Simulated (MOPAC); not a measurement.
SiF2: frequency calculation

- system: SiF2, SMILES F[Si]F
- method: MNDO, closed shell (MOPAC 23.2.5)

The geometry was optimised with MNDO.

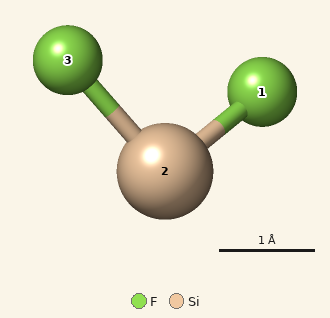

Figure 1. The structure (ball-and-stick view, seen at an oblique angle; atoms are numbered from 1 in the order of the input). Bond lengths as drawn: F–Si 1.58 Å.

Input file (mol.mop):
```
MNDO FORCE THERMO(298,398,100) THREADS=1 AUX(PRECISION=6)
F2Si charge 0
F[Si]F
F      0.185520 +1     1.205685 +1     0.209392 +1
Si    -0.613356 +1    -0.044087 +1    -0.328292 +1
F      0.433276 +1    -1.141504 +1     0.107295 +1
```

Hardware: 1 thread of Arm Neoverse V1, 24 GiB of memory available, shared host.

Command:
```bash
mopac mol.mop
```

Output:
```
MOPAC v23.2.5
MNDO CALCULATION RESULTS

 *  MNDO       - The MNDO Hamiltonian to be used
 *  FORCE      - FORCE CALCULATION SPECIFIED
 *  THREADS=1  - MULTI-THREADING NOT USED
 *  AUX        - OUTPUT AUXILIARY INFORMATION
 *  THERMO     - THERMODYNAMIC QUANTITIES TO BE CALCULATED
MNDO FORCE THERMO(298,398,100) THREADS=1 AUX(PRECISION=6)
 F2Si charge 0
 F[Si]F
   ATOM   CHEMICAL          X               Y               Z
  NUMBER   SYMBOL      (ANGSTROMS)     (ANGSTROMS)     (ANGSTROMS)

     1       F          0.18552000  *   1.20568500  *   0.20939200  *
     2      Si         -0.61335600  *  -0.04408700  *  -0.32829200  *
     3       F          0.43327600  *  -1.14150400  *   0.10729500  *

          CARTESIAN COORDINATES

    NO.       ATOM           X           Y           Z

     1         F          0.1855      1.2057      0.2094
     2        Si         -0.6134     -0.0441     -0.3283
     3         F          0.4333     -1.1415      0.1073

           Empirical Formula: F2 Si  =     3 atoms

      MOLECULAR POINT GROUP   :   C2v

      RHF CALCULATION, NO. OF DOUBLY OCCUPIED LEVELS = 9

          HEAT OF FORMATION =    -164.898298 KCALS/MOLE

          CARTESIAN COORDINATE DERIVATIVES

   NUMBER  ATOM         X            Y            Z

     1       F      0.058195    -0.021591     0.000000
     2      Si     -0.082012     0.004632     0.000000
     3       F      0.023816     0.016958     0.000000

 DIPOLE           X         Y         Z       TOTAL
 POINT-CHG.     3.421    -3.864     0.000     5.161
 HYBRID        -2.281     2.576     0.000     3.441
 SUM            1.140    -1.288     0.000     1.720

          GRADIENT NORM =   0.10703

          MOLECULAR WEIGHT =   66.08

          ROTATIONAL CONSTANTS IN CM(-1)

          A =    0.95411033   B =    0.31797240   C =    0.23849137

           PRINCIPAL MOMENTS OF INERTIA IN UNITS OF 10**(-40)*GRAM-CM**2

          A =       29.3391   B =       88.0352   C =      117.3743

          ORIENTATION OF MOLECULE IN FORCE CALCULATION

    NO.       ATOM         X         Y         Z

     1          F      -1.1790   -0.4503    0.0000
     2         Si       0.3987   -0.4503    0.0000
     3          F       0.5896    1.1159    0.0000

    FIRST DERIVATIVES WILL BE USED IN THE CALCULATION OF SECOND DERIVATIVES

          ESTIMATED TIME TO COMPLETE CALCULATION =        0.00 SECONDS

    FOR POINT-GROUP C2v  THERE ARE   4 UNIQUE SYMMETRY FUNCTIONS.

 STEP:   1 TIME =     0.00 SECS, INTEGRAL =      0.00 TIME LEFT: 172800.00
 STEP:   2 TIME =     0.00 SECS, INTEGRAL =      0.00 TIME LEFT: 172800.00
 STEP:   3 TIME =     0.00 SECS, INTEGRAL =      0.00 TIME LEFT: 172800.00
 STEP:   4 TIME =     0.01 SECS, INTEGRAL =      0.01 TIME LEFT: 172799.99
 STEP:   5 TIME =     0.00 SECS, INTEGRAL =      0.01 TIME LEFT: 172799.99
 STEP:   6 TIME =     0.00 SECS, INTEGRAL =      0.01 TIME LEFT: 172799.99
 STEP:   7                       INTEGRAL =      0.01 TIME LEFT: 172799.99
 STEP:   8                       INTEGRAL =      0.01 TIME LEFT: 172799.99
 STEP:   9                       INTEGRAL =      0.01 TIME LEFT: 172799.99

(To convert to Hartree/Bohr^2, multiply by (10^(-21) x N x a0^2)/(4.184 x 627.51) =  0.0642)

           FORCE MATRIX IN MILLIDYNES/ANGSTROM

                  F  1      Si  2       F  3
 ------------------------------------------
     F    1   7.165090
    Si    2   6.874327  10.311156
     F    3   0.908594   6.871177   7.165090

          HEAT OF FORMATION =    -164.898298 KCALS/MOLE

          ZERO POINT ENERGY       3.502 KCAL/MOL

           NORMAL COORDINATE ANALYSIS (Total motion = 1 Angstrom)

   Root No.       1         2         3

                 1 A1      1 B2      2 A1

                 398.5    1012.7    1038.6

           1   -0.1533    0.3319    0.3440
           2   -0.3566    0.0000   -0.0033
           3    0.0000   -0.0000   -0.0000
           4   -0.1483   -0.2517   -0.2068
           5    0.1674   -0.2229    0.2335
           6   -0.0000    0.0000   -0.0000
           7    0.3725    0.0401   -0.0383
           8    0.1091    0.3295   -0.3419
           9   -0.0000   -0.0000    0.0000

           MASS-WEIGHTED COORDINATE ANALYSIS (NORMAL COORDINATES)

   Root No.       1         2         3

                 1 A1      1 B2      2 A1

                 398.5    1012.7    1038.6

           1   -0.2503    0.5333    0.5577
           2   -0.5821    0.0000   -0.0054
           3    0.0000   -0.0000   -0.0000
           4   -0.2943   -0.4916   -0.4076
           5    0.3323   -0.4354    0.4602
           6   -0.0000    0.0000   -0.0000
           7    0.6081    0.0645   -0.0621
           8    0.1781    0.5293   -0.5542
           9   -0.0000   -0.0000    0.0000

          DESCRIPTION OF VIBRATIONS

 VIBRATION          1    1A1         ATOM PAIR     ENERGY CONTRIBUTION    RADIAL
 FREQUENCY           398.53         F 1 -- Si2         +50.0% ( 77.4%)      0.2%
 TRANSITION DIPOLE   2.0266         Si2 -- F 3         +50.0% ( 77.4%)      0.2%
 TRAVEL (Ang.)       0.1531
 REDUCED MASS        7.2149
 EFFECTIVE MASS     21.0965
 FORCE CONSTANT      0.6752

 VIBRATION          2    1B2         ATOM PAIR     ENERGY CONTRIBUTION    RADIAL
 FREQUENCY          1012.68         Si2 -- F 3         +50.0% ( 78.0%)     84.7%
 TRANSITION DIPOLE   4.9631         F 1 -- Si2         +50.0% ( 78.0%)     84.7%
 TRAVEL (Ang.)       0.0896
 REDUCED MASS        8.2962
 EFFECTIVE MASS     22.7002
 FORCE CONSTANT      5.0127

 VIBRATION          3    2A1         ATOM PAIR     ENERGY CONTRIBUTION    RADIAL
 FREQUENCY          1038.63         F 1 -- Si2         +50.0% ( 74.9%)     81.1%
 TRANSITION DIPOLE   4.2725         Si2 -- F 3         +50.0% ( 74.9%)     81.1%
 TRAVEL (Ang.)       0.0919
 REDUCED MASS        7.6875
 EFFECTIVE MASS     22.2344
 FORCE CONSTANT      4.8861

      SYMMETRY NUMBER FOR POINT-GROUP C2v =  2

          SYSTEM IS A GROUND STATE

 F[Si]F
 F2Si charge 0

          MOLECULE IS NOT LINEAR

          THERE ARE  3 GENUINE VIBRATIONS IN THIS SYSTEM
          THIS THERMODYNAMICS CALCULATION IS LIMITED TO
          MOLECULES WHICH HAVE NO INTERNAL ROTATIONS

                    CALCULATED THERMODYNAMIC PROPERTIES
                                          *
   TEMP. (K)   PARTITION FUNCTION   H.O.F.    ENTHALPY  HEAT CAPACITY ENTROPY
                                   KCAL/MOL   CAL/MOLE    CAL/K/MOL  CAL/K/MOL

 298.00  VIB.     0.1188D+01                   236.6100     2.1721     1.1359
         ROT.     0.9821D+04                   888.2803     2.9808    21.2477
         INT.     0.1166D+05                  1124.8903     5.1529    22.3836
         TRA.     0.5193D+27                  1480.4672     4.9680    38.4809
         TOT.                     -164.898    2605.3575    10.1209    60.8645

 298.00  VIB.     0.1188D+01                   236.6100     2.1721     1.1359
         ROT.     0.9821D+04                   888.2803     2.9808    21.2477
         INT.     0.1166D+05                  1124.8903     5.1529    22.3836
         TRA.     0.5193D+27                  1480.4672     4.9680    38.4809
         TOT.                     -164.898    2605.3575    10.1209    60.8645

 398.00  VIB.     0.1377D+01                   501.0567     3.0853     1.8947
         ROT.     0.1516D+05                  1186.3609     2.9808    22.1102
         INT.     0.2087D+05                  1687.4176     6.0662    24.0049
         TRA.     0.8016D+27                  1977.2682     4.9680    39.9185
         TOT.                     -163.839    3664.6858    11.0342    63.9234

   *: NOTE: HEATS OF FORMATION ARE RELATIVE TO THE
            ELEMENTS IN THEIR STANDARD STATE AT 298K
              (=  Standard Enthalpy of Formation).

            Hvib:  Zero-point energy is not included.
                   frequencies of less than zero cm-1 are not included.
            Hrot = (3/2)RT
            Htra = (3/2)RT + pV = (5/2)RT

            Heat capacity is Cp, not Cv

           FORCE CONSTANT IN CARTESIAN COORDINATES (Millidynes/A)

    ATOM   CHEMICAL       X               Y               Z
   NUMBER   SYMBOL  FORCE CONSTANT  FORCE CONSTANT  FORCE CONSTANT

      1       F        7.130957        0.602817        0.001124
      2      Si        7.294667        7.288165        0.004992
      3       F        0.751769        6.982006        0.001124

 *                    *
 * JOB ENDED NORMALLY *
 *                    *

 TOTAL JOB TIME:             0.02 SECONDS

 == MOPAC DONE ==
```

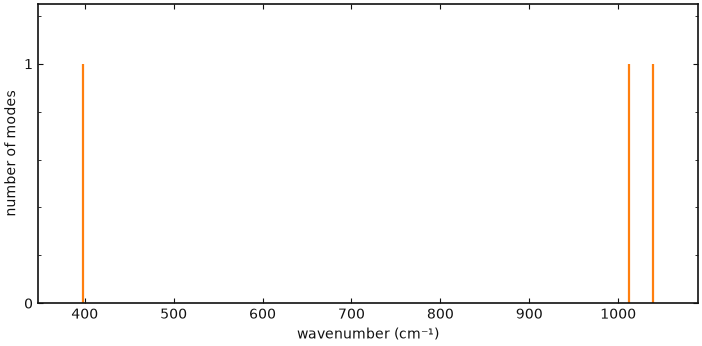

Figure 2. Harmonic vibrational wavenumbers from the force constants; neighbouring modes closer than 3 cm⁻¹ are counted in one stick. 3 modes from 399 to 1039 cm⁻¹, none imaginary.

Key numbers:

- outcome: converged
- heat of formation: −164.90 kcal/mol
- basis functions: 12
- zero-point energy: 0.005581 hartree
- wavenumbers, lowest and highest: 399 and 1039 cm⁻¹
- peak memory: 0.081 GiB

Remarks:

MOPAC's energies along a path are heats of formation.
